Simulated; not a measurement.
# Hf2CS2 MXene monolayer in a perpendicular field

Aim: how the Hf2CS2 MXene monolayer screens a field along its normal, and what the field does to its bands. A positive field points along +c.

Calculated with an electronic-structure code; plane-wave DFT, PBE-D3(BJ), built-in PAW.

## (1) Set-up

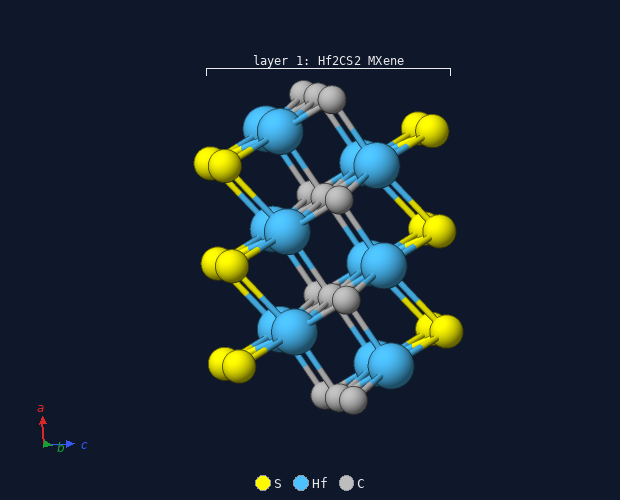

The cell as given, from the side, with the c axis across the page (sulfur yellow, hafnium blue, carbon light grey). 3×2×1 cells are drawn. Some periodic images of atoms are drawn too.

The cell holds 5 atoms: 2 S, 2 Hf and 1 C. Its edges and angles: a = 3.289 Å, b = 3.289 Å, c = 43.420 Å, α = 90.0°, β = 90.0°, γ = 120.0°. Vacuum lies along c.

## (2) Relaxing the slab

The starting cell is a guess, so the in-plane lattice and the atoms are relaxed first, with the slab cut off from its images along the normal.

Contents of input.yaml:

```yaml
crystal:
  lattice:
    - [3.289, 0.0, 0.0]
    - [-1.6445, 2.848357553, 0.0]
    - [0.0, 0.0, 43.4202985289]
  atoms:
    - { symbol: S, position: [0.3333333333, 0.6666666667, 0.428371076] }
    - { symbol: Hf, position: [0.6666666667, 0.3333333333, 0.4701118643] }
    - { symbol: C, position: [0.0, 0.0, 0.5] }
    - { symbol: Hf, position: [0.3333333333, 0.6666666667, 0.5298881357] }
    - { symbol: S, position: [0.6666666667, 0.3333333333, 0.571628924] }
  periodic: [true, true, false]
kpoints:
  mp_grid: { grid: [12, 12, 1] }
hamiltonian:
  xc: pbe
  dispersion: d3bj
scf:
  occupations: { method: fermi_dirac, width: 0.05 }
  convergence: { dr2_threshold: 1.0e-09 }
relax:
  f_tol: 0.004
  max_steps: 90
  cell: {}
output:
  write_potential: true
  write_density: true
  volumetric_format: npy
```

Launch:

```sh
$ dft run input.yaml --threads 2 --pin off --max-ram 3072MiB --backend cpu --events-out ev --progress --plain --runs-dir out
```

Numbers of over 12 decimals in the logs are rounded to 6 here.

Log:

```text
Warning: relax.cell: scf.convergence.dr2_threshold = 1e-9 eV is looser than the 1.90043192953e-10 eV advised for a relaxation that steers and ends on the stress (1e-10 eV for each atom of the cell: 5, times the square of relax.cell.stress_2d_tol = 0.05 N/m over 16.2 Å (the atoms' height at the walk's start and 5 Å past either face), 3.083e-2 GPa, over a crystal's default 0.05). What an SCF threshold leaves in a stress goes as its square root, and in the free energy as the threshold itself, and one threshold admits the most on a small cell: [figures from the program's tests cut] Set scf.convergence.dr2_threshold to 1.90043192953e-10 eV or tighter. [rest of the remark cut]
Engine: dft, aarch64-unknown-linux-gnu
Pseudopotentials: kind: paw
Pseudopotential: S, paw, valence charge 6, recommended cutoff 420 eV (normal), S.paw
Pseudopotential: Hf, paw, valence charge 26, recommended cutoff 420 eV (normal), Hf.paw
Pseudopotential: C, paw, valence charge 4, recommended cutoff 420 eV (normal), C.paw
Functional definition: PBE
  parameter kappa = 0.804
  parameter beta = 0.066725
  exchange = pbe_x(kappa = kappa, mu = beta*pi^2/3)
  correlation = pbe_c(beta = beta)
Crystal: 5 atoms, lattice volume = 406.772 Å³
Basis set: ecut = 420 eV, 8101 PW (Γ), exchange–correlation on 48×48×600 points (8 copies of the dense FFT grid, shifted against one another)
Bands: 41, of which v1, the nominal top of the filled ones, is band 34 counted from 1 (33 counted from 0)
Symmetry: 12 space group operations
Space group: P-3m1 (ITA 164), of the structure as read, at distance tolerance 7.4e-5 Å
k-points: 19 of 144
Non-local potential: S, projectors of the file, l = 0: 2, l = 1: 2, l = 2: 2
Non-local potential: Hf, projectors of the file, l = 0: 3, l = 1: 2, l = 2: 2, l = 3: 3
Non-local potential: C, projectors of the file, l = 0: 2, l = 1: 2, l = 2: 1
PAW form: soft (Blöchl's): semilocal exchange-correlation on the pseudo side does not see the compensation charge
PAW one-centre angular grid: S, 110 points (default); XC on 64 Gauss nodes
PAW one-centre angular grid: Hf, 590 points (default); XC on 64 Gauss nodes
PAW one-centre angular grid: C, 110 points (default); XC on 64 Gauss nodes
Initial density: superposition of atomic densities (neutral atoms: chi_scale 0, normalization atom), corrected by the library's trained network
Initial wavefunctions: pseudopotential atomic-orbital guess
Functional: x = pbe(κ = 0.804, μ = 0.219515), c = pbe(β = 0.066725)
SCF iter   1: F=—  HF=-33504.694901 eV  |F-HF|=—  |Δ(HF+E_count)|=         —  Δρ=1.95e-3  dr2=4.71e-2  ethr=1.77e-3  ⟨swp⟩=13.8  Hψ=5063  notcnv=0  defer=7
preconditioner: auto → LDOS  [insulator: Δε(μ)=0.166 eV  Ē_g=16.152 eV  σ=0.050 eV  W_gap=0.51  n_scr=26 (ndim 8)  ℏωp=14.7 eV  f_vac=0.777  D(μ)=2.20/eV (n_scr^D=12)  ε∞_Penn≈1.8  β→1.0]
SCF iter   2: F=—  HF=-33504.693447 eV  |F-HF|=—  |Δ(HF+E_count)|=   1.45e-3  Δρ=1.40e-3  dr2=1.02e-2  ethr=6.93e-5  ⟨swp⟩=3.7  Hψ=2137  notcnv=0  defer=29
SCF iter   3: F=—  HF=-33504.691607 eV  |F-HF|=—  |Δ(HF+E_count)|=   1.84e-3  Δρ=4.65e-4  dr2=1.82e-3  ethr=1.50e-5  ⟨swp⟩=3.2  Hψ=1920  notcnv=0  defer=29
SCF iter   4: F=—  HF=-33504.691218 eV  |F-HF|=—  |Δ(HF+E_count)|=   3.90e-4  Δρ=1.20e-4  dr2=1.20e-4  ethr=2.67e-6  ⟨swp⟩=3.8  Hψ=1990  notcnv=0  defer=29
SCF iter   5: F=—  HF=-33504.691212 eV  |F-HF|=—  |Δ(HF+E_count)|=   5.84e-6  Δρ=3.31e-5  dr2=3.97e-6  ethr=1.77e-7  ⟨swp⟩=2.8  Hψ=1657  notcnv=0  defer=29
SCF iter   6: F=—  HF=-33504.690955 eV  |F-HF|=—  |Δ(HF+E_count)|=   2.56e-4  Δρ=1.36e-5  dr2=5.62e-7  ethr=5.84e-9  ⟨swp⟩=4.0  Hψ=2242  notcnv=0  defer=29
SCF iter   7: F=—  HF=-33504.690956 eV  |F-HF|=—  |Δ(HF+E_count)|=   1.13e-6  Δρ=4.29e-6  dr2=6.27e-8  ethr=8.27e-10  ⟨swp⟩=3.2  Hψ=1800  notcnv=0  defer=29
SCF iter   8: F=—  HF=-33504.690957 eV  |F-HF|=—  |Δ(HF+E_count)|=   2.10e-7  Δρ=1.13e-6  dr2=3.48e-9  ethr=9.22e-11  ⟨swp⟩=3.6  Hψ=1892  notcnv=0  defer=29
SCF iter   9: F=-33504.690957 eV  HF=-33504.690957 eV  |F-HF|=7.12e-9  |Δ(HF+E_count)|=   6.57e-8  Δρ=1.92e-7  dr2=2.59e-10  ethr=1.47e-12  ⟨swp⟩=14.1  Hψ=8229  notcnv=0
SCF 1 converged in 9 iterations: F = -33504.690957 eV  dr2 = 2.59e-10
  greatest PAW one-centre occupation: 0.998 electrons in one spin orbital (limit 2), on the Hf atom at site 3 (counted from 0), in its partial waves of l = 0
relax step   1: F+E_penalty+E_count = -33504.69095675 eV  Δ(F+E_penalty+E_count) = +0.000e0 eV  max|allowed force component| = 1.945e0 eV/Å  Δτ_max = 0.0000 Å  P = +3.921 N/m  Ω = 406.772 Å³  fix = [c, alpha, beta]  reactions: c +0.000 N/m  (9 SCF iters, accepted)
Crystal: 5 atoms, lattice volume = 416.742 Å³
Basis set: ecut = 420 eV, 8257 PW (Γ), exchange–correlation on 48×48×600 points (8 copies of the dense FFT grid, shifted against one another)
Initial density: handed on by an earlier stage of this run
Initial wavefunctions: those handed on with the density
iter 1 solved again at ethr=3.13e-4 eV; its pass at ethr=3.10e-3 eV (dr2=2.13e-1 eV) is discarded
SCF iter   1: F=—  HF=-33505.208275 eV  |F-HF|=—  |Δ(HF+E_count)|=         —  Δρ=5.74e-3  dr2=2.34e-1  ethr=3.13e-4  ⟨swp⟩=3.5  Hψ=5965  notcnv=0
preconditioner: auto → LDOS  [insulator: Δε(μ)=0.148 eV  Ē_g=16.348 eV  σ=0.050 eV  W_gap=0.62  n_scr=26 (ndim 8)  ℏωp=14.6 eV  f_vac=0.788  D(μ)=0.63/eV (n_scr^D=6)  ε∞_Penn≈1.8  β→1.0]
SCF iter   2: F=—  HF=-33505.272072 eV  |F-HF|=—  |Δ(HF+E_count)|=   6.38e-2  Δρ=6.60e-3  dr2=5.32e-1  ethr=3.13e-4  ⟨swp⟩=5.3  Hψ=1859  notcnv=0
SCF iter   3: F=—  HF=-33505.152547 eV  |F-HF|=—  |Δ(HF+E_count)|=   1.20e-1  Δρ=1.51e-3  dr2=1.78e-2  ethr=3.13e-4  ⟨swp⟩=4.5  Hψ=1750  notcnv=0  defer=18
SCF iter   4: F=—  HF=-33505.148953 eV  |F-HF|=—  |Δ(HF+E_count)|=   3.59e-3  Δρ=4.60e-4  dr2=9.11e-4  ethr=2.62e-5  ⟨swp⟩=3.3  Hψ=1926  notcnv=0  defer=27
SCF iter   5: F=—  HF=-33505.149019 eV  |F-HF|=—  |Δ(HF+E_count)|=   6.63e-5  Δρ=1.13e-4  dr2=5.45e-5  ethr=1.34e-6  ⟨swp⟩=3.1  Hψ=1637  notcnv=0  defer=27
SCF iter   6: F=—  HF=-33505.149012 eV  |F-HF|=—  |Δ(HF+E_count)|=   7.19e-6  Δρ=3.58e-5  dr2=4.74e-6  ethr=8.01e-8  ⟨swp⟩=3.6  Hψ=1889  notcnv=0  defer=27
SCF iter   7: F=—  HF=-33505.148817 eV  |F-HF|=—  |Δ(HF+E_count)|=   1.94e-4  Δρ=8.46e-6  dr2=1.61e-7  ethr=6.97e-9  ⟨swp⟩=3.2  Hψ=1813  notcnv=0  defer=27
SCF iter   8: F=—  HF=-33505.148818 eV  |F-HF|=—  |Δ(HF+E_count)|=   2.13e-7  Δρ=3.31e-6  dr2=3.44e-8  ethr=2.36e-10  ⟨swp⟩=3.2  Hψ=1973  notcnv=0  defer=27
SCF iter   9: F=—  HF=-33505.148818 eV  |F-HF|=—  |Δ(HF+E_count)|=   5.91e-8  Δρ=9.21e-7  dr2=2.18e-9  ethr=5.06e-11  ⟨swp⟩=2.9  Hψ=1602  notcnv=0  defer=27
[...]
SCF iter   4: F=—  HF=-33504.961988 eV  |F-HF|=—  |Δ(HF+E_count)|=   1.58e-3  Δρ=1.79e-4  dr2=1.36e-4  ethr=1.10e-5  ⟨swp⟩=3.3  Hψ=1738  notcnv=0
SCF iter   5: F=—  HF=-33504.961968 eV  |F-HF|=—  |Δ(HF+E_count)|=   2.03e-5  Δρ=6.35e-5  dr2=2.11e-5  ethr=2.00e-7  ⟨swp⟩=3.6  Hψ=2013  notcnv=0
SCF iter   6: F=—  HF=-33504.961948 eV  |F-HF|=—  |Δ(HF+E_count)|=   1.94e-5  Δρ=1.90e-5  dr2=9.49e-7  ethr=3.10e-8  ⟨swp⟩=2.9  Hψ=1676  notcnv=0
SCF iter   7: F=—  HF=-33504.961755 eV  |F-HF|=—  |Δ(HF+E_count)|=   1.93e-4  Δρ=6.08e-6  dr2=1.03e-7  ethr=1.40e-9  ⟨swp⟩=3.7  Hψ=1950  notcnv=0
SCF iter   8: F=—  HF=-33504.961756 eV  |F-HF|=—  |Δ(HF+E_count)|=   6.79e-7  Δρ=1.72e-6  dr2=6.14e-9  ethr=1.51e-10  ⟨swp⟩=2.8  Hψ=1680  notcnv=0
SCF iter   9: F=-33504.961756 eV  HF=-33504.961756 eV  |F-HF|=2.44e-8  |Δ(HF+E_count)|=   1.61e-7  Δρ=3.77e-7  dr2=3.42e-10  ethr=1.47e-12  ⟨swp⟩=13.3  Hψ=7536  notcnv=0
SCF 3 converged in 9 iterations: F = -33504.961756 eV  dr2 = 3.42e-10
relax step   3: F+E_penalty+E_count = -33504.96175632 eV  Δ(F+E_penalty+E_count) = +1.871e-1 eV  max|allowed force component| = 1.961e0 eV/Å  Δτ_max = 0.1941 Å  P = -1.974 N/m  Ω = 455.304 Å³  energy of the carried Pulay correction = -5.472e-3 eV  fix = [c, alpha, beta]  (9 SCF iters, rejected (line search))
[...]
relax step   4: F+E_penalty+E_count = -33505.26439084 eV  Δ(F+E_penalty+E_count) = -1.156e-1 eV  max|allowed force component| = 1.151e-1 eV/Å  Δτ_max = 0.0427 Å  P = +0.113 N/m  Ω = 436.452 Å³  energy of the carried Pulay correction = -3.421e-3 eV  fix = [c, alpha, beta]  reactions: c +0.000 N/m  (10 SCF iters, accepted)
[...]
relax step   5: F+E_penalty+E_count = -33505.26487420 eV  Δ(F+E_penalty+E_count) = -4.834e-4 eV  max|allowed force component| = 2.270e-2 eV/Å  Δτ_max = 0.0054 Å  P = +0.006 N/m  Ω = 437.043 Å³  energy of the carried Pulay correction = -3.487e-3 eV  fix = [c, alpha, beta]  reactions: c +0.000 N/m  (8 SCF iters, accepted)
[...]
relax step   6: F+E_penalty+E_count = -33505.26489629 eV  Δ(F+E_penalty+E_count) = -2.209e-5 eV  max|allowed force component| = 1.692e-4 eV/Å  Δτ_max = 0.0009 Å  P = +0.002 N/m  Ω = 437.019 Å³  energy of the carried Pulay correction = -3.484e-3 eV  fix = [c, alpha, beta]  reactions: c +0.000 N/m  (6 SCF iters, accepted)
[...]
relax step   7: F+E_penalty+E_count = -33505.26948461 eV  Δ(F+E_penalty+E_count) = -4.588e-3 eV  max|allowed force component| = 1.126e-3 eV/Å  Δτ_max = 0.0000 Å  P = +0.052 N/m  Ω = 437.019 Å³  fix = [c, alpha, beta]  reactions: c +0.000 N/m  stress off target by 5.19e-2 N/m on what of the cell is left free  SCF on the basis re-selected at this cell (its energy is not comparable with the rows above)  (7 SCF iters)
[...]
relax step   8: F+E_penalty+E_count = -33505.26947513 eV  Δ(F+E_penalty+E_count) = +9.489e-6 eV  max|allowed force component| = 1.028e-4 eV/Å  Δτ_max = 0.0005 Å  P = +0.008 N/m  Ω = 437.192 Å³  energy of the carried Pulay correction = -1.745e-5 eV  fix = [c, alpha, beta]  reactions: c +0.000 N/m  (6 SCF iters, accepted)
iter 1 solved again at ethr=2.03e-7 eV; its pass at ethr=3.10e-3 eV (dr2=1.38e-4 eV) is discarded
SCF iter   1: F=—  HF=-33505.269648 eV  |F-HF|=—  |Δ(HF+E_count)|=         —  Δρ=1.60e-6  dr2=1.71e-8  ethr=2.03e-7  ⟨swp⟩=6.4  Hψ=8961  notcnv=0
eigensolver tolerance schedule: the retry pair's looser diagonalisation over-reported the residual by 8071.87 of it (diagonalisation noise at 1.12 of the residual, at the tolerance the schedule requests for it); recorded, not acted on — ethr = c·dr2/N_el stays at c = 1.0e-1
SCF iter   2: F=—  HF=-33505.269489 eV  |F-HF|=—  |Δ(HF+E_count)|=   1.59e-4  Δρ=3.59e-6  dr2=1.46e-7  ethr=2.52e-11  ⟨swp⟩=6.3  Hψ=3565  notcnv=0
SCF iter   3: F=—  HF=-33505.269489 eV  |F-HF|=—  |Δ(HF+E_count)|=   2.54e-8  Δρ=1.10e-6  dr2=7.28e-9  ethr=2.52e-11  ⟨swp⟩=3.7  Hψ=1915  notcnv=0
SCF iter   4: F=—  HF=-33505.269489 eV  |F-HF|=—  |Δ(HF+E_count)|=   2.56e-8  Δρ=7.74e-7  dr2=4.49e-9  ethr=1.07e-11  ⟨swp⟩=1.5  Hψ=967  notcnv=0
SCF iter   5: F=-33505.269489 eV  HF=-33505.269489 eV  |F-HF|=7.44e-9  |Δ(HF+E_count)|=   1.63e-8  Δρ=3.43e-7  dr2=7.23e-10  ethr=1.47e-12  ⟨swp⟩=15.2  Hψ=7771  notcnv=0
SCF 9 converged in 5 iterations: F = -33505.269489 eV  dr2 = 7.23e-10
relax step   9: F+E_penalty+E_count = -33505.26948888 eV  Δ(F+E_penalty+E_count) = -1.375e-5 eV  max|allowed force component| = 1.059e-4 eV/Å  Δτ_max = 0.0000 Å  P = +0.008 N/m  Ω = 437.192 Å³  fix = [c, alpha, beta]  reactions: c +0.000 N/m  stress off target by 8.15e-3 N/m on what of the cell is left free  SCF on the basis re-selected at this cell (its energy is not comparable with the rows above)  (5 SCF iters)
basis re-selected at this cell: Δ(F+E_penalty+E_count) = -1.375e-5 eV, ΔP = +0.000 N/m vs the last step (what re-selecting the basis moved, of the pressure what is left beyond the Pulay correction that the steps carried, after the strain that the cell walked since its last selection, with what the two solves' SCF thresholds leave and, on support functions, any second-order correction that the steps lacked; it is no m [...]
SCF converged after 5 iterations
Free energy (F): -33505.269489 eV
Harris-Foulkes:  -33505.269489 eV  (|F-HF|=7.44e-9)
Internal energy: -33505.264958 eV  (E = F + TS)
E sigma→0 (E₀):  -33505.267224 eV
Entropy (-TS):   -0.004531 eV (-0.906 meV/atom)
Fermi energy:    -6.227585 eV
--- Per-component energies (eV) ---
  E_band       = -1460.117206
  E_kinetic    = 1146.571798
  E_local      = -379615.204583  (includes V_loc(G=0)·N_el)
  E_nonlocal   = -2403.714338
  E_hartree    = 188674.730942
  E_xc         = -843.243765
  E_vxc        = -768.046603  (∫ρ·V_xc dr)
  E_paw        = -15154.342063  (= ΣΔE_a)
  E_vpaw       = 2830.822078  (= ΣTr[D̂ρ^β])
  E_aug_tail   = 0.000007  (compensation charges beyond the density's cutoff)
  E_ewald      = 174691.337600
  E_disp       = -1.400555  (pairwise vdW)
  E_smearing   = -0.004531  (= −TS)
  E_closure    = -0.000000  (closes the sum)
  Σ components = -33505.269489   (vs F -33505.269489, Δ=0.00e0)
--- Forces (eV/Å), atoms counted from 1 ---
  atom   1  S      0.00000000     0.00000000    -0.00006115
  atom   2  Hf    -0.00000000    -0.00000000    -0.00010594
  atom   3  C      0.00000000     0.00000000     0.00000000
  atom   4  Hf     0.00000000     0.00000000     0.00010594
  atom   5  S     -0.00000000    -0.00000000     0.00006115
  max |Σ_I F_I| component: 2.31e-18 eV/Å
--- 2D stress c σ (N/m, compression-positive) ---
        0.008150      -0.000000      -0.000000
       -0.000000       0.008150      -0.000000
       -0.000000      -0.000000       0.000000
  P = ½ c Tr σ = 0.0081 N/m
--- Band table (eV; the first three rows and the last of 19) ---
  k-point 0: bands = [... 30 lower, -7.3753, -6.7586, -5.6517, -5.6517, -4.5138, -4.5138, -4.2560, -2.6836, ... 3 higher]
  k-point 1: bands = [... 30 lower, -7.3839, -6.5450, -6.3871, -6.0133, -4.6201, -4.1610, -3.9472, -2.7335, ... 3 higher]
  k-point 2: bands = [... 30 lower, -7.6564, -7.4441, -6.5847, -6.5096, -5.1216, -3.6519, -3.4383, -2.8073, ... 3 higher]
  k-point 18: bands = [... 30 lower, -8.5932, -8.3212, -8.2644, -8.2644, -3.2107, -3.2107, -3.1630, -1.4165, ... 3 higher]
  the weakly bound empty levels are not read free of the cell's end (no_gap_told)
--- Relaxed structure (7 steps of the walk, 6 accepted, 2 SCFs on fresh bases) ---
  F+E_penalty+E_count = -33505.26948888 eV   max|allowed force component| = 1.059e-4 eV/Å   (the final SCF, on the basis selected at the relaxed cell)
  cell:  # Å, volume = 437.1923 Å³
    - [3.409766, 0, 0]
    - [-1.704883, 2.952944, 0]
    - [0, 0, 43.4202985289]
  atoms:
    - { symbol: S, position: [0.333333, 0.666667, 0.433726] }
    - { symbol: Hf, position: [0.666667, 0.333333, 0.469656] }
    - { symbol: C, position: [0, 0, 0.5] }
    - { symbol: Hf, position: [0.333333, 0.666667, 0.530344] }
    - { symbol: S, position: [0.666667, 0.333333, 0.566274] }
```

It took 1.9 min on 2 threads of Arm Neoverse V2, shared host; peak memory 0.8 GiB.

Step by step:

| step | energy less that of the first step (eV) | largest force component (eV/Å) | volume (Å³) |
| --- | --- | --- | --- |
| 1 | 0.0000 | 1.9453 | 406.77 |
| 2 | -0.4579 | 0.9512 | 416.74 |
| 3 | -0.2708 | 1.9610 | 455.30 |
| 4 | -0.5734 | 0.1151 | 436.45 |
| 5 | -0.5739 | 0.0227 | 437.04 |
| 6 | -0.5739 | 0.0002 | 437.02 |
| 7* | -0.5785 | 0.0011 | 437.02 |
| 8 | -0.5785 | 0.0001 | 437.19 |
| 9* | -0.5785 | 0.0001 | 437.19 |

Relaxation steps marked * repeat the geometry before them on a plane-wave basis chosen anew for their cell, so energy and pressure can jump there. Relaxation step 3 was tried and not accepted.

The run keeps the 12 symmetry operations that it works with, so distortions that break them were not tested.

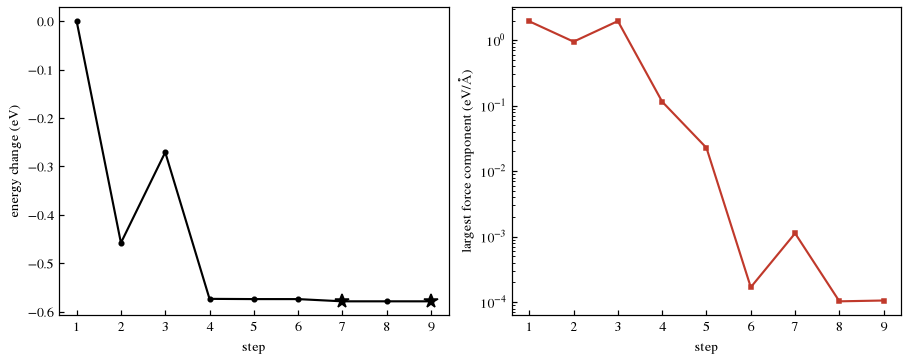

Energy and largest force along the relaxation. Stars mark steps on a basis chosen anew.

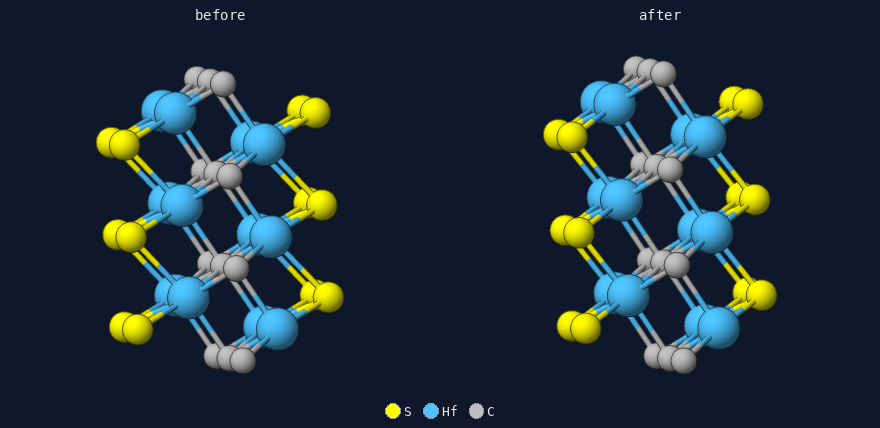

The structure before and after the relaxation, drawn at the same scale.

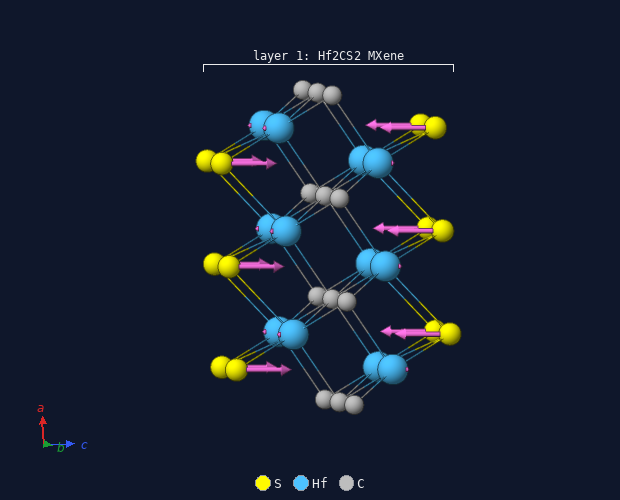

Displacements in the relaxation, exaggerated, measured against the changing cell; the longest in the cell stands for 0.23 Å. 3×2×1 cells are drawn. Some periodic images of atoms are drawn too.

| cell as run | before | after | change |
| --- | --- | --- | --- |
| a (Å) | 3.289 | 3.410 | +3.7 % |
| b (Å) | 3.289 | 3.410 | +3.7 % |

The atoms that moved most (Å, along periodic axes as changes of fractional coordinates times the final cell, across vacuum about the mean position):

| atom | dx | dy | dz | length |
| --- | --- | --- | --- | --- |
| S5 | 0.000 | 0.000 | -0.233 | 0.233 |
| S1 | 0.000 | 0.000 | 0.233 | 0.233 |
| Hf4 | 0.000 | 0.000 | 0.020 | 0.020 |
| Hf2 | 0.000 | 0.000 | -0.020 | 0.020 |

Final coordinates:

```xyz
5
Lattice="3.4098 0.0000 0.0000 -1.7049 2.9529 0.0000 0.0000 0.0000 43.4203" Properties=species:S:1:pos:R:3
S     0.0000    1.9686   18.8325
Hf    1.7049    0.9843   20.3926
C     0.0000    0.0000   21.7101
Hf    0.0000    1.9686   23.0277
S     1.7049    0.9843   24.5878
```

Numbers from this step:

- energy at zero smearing: -33505.2672 eV

The lattice constant a goes from 3.289 to 3.410 Å.

(Part 1 of 2 ends here.)

[Logs are printed without paths, hosts, clocks, repeated set-up lines and the standing remarks that a program may print on its own settings, such as how far it seeks lower states.]

[Hosts, paths, dates, database ids (printed as entryN), source tags and the programs' standing remarks are cut or masked in the printed files.]

[Maps of the electrostatic potential energy from the program leave out the sawtooth potential of an applied field or a dipole correction, so their vacuum need not be flat; planar profiles and work functions include it.]
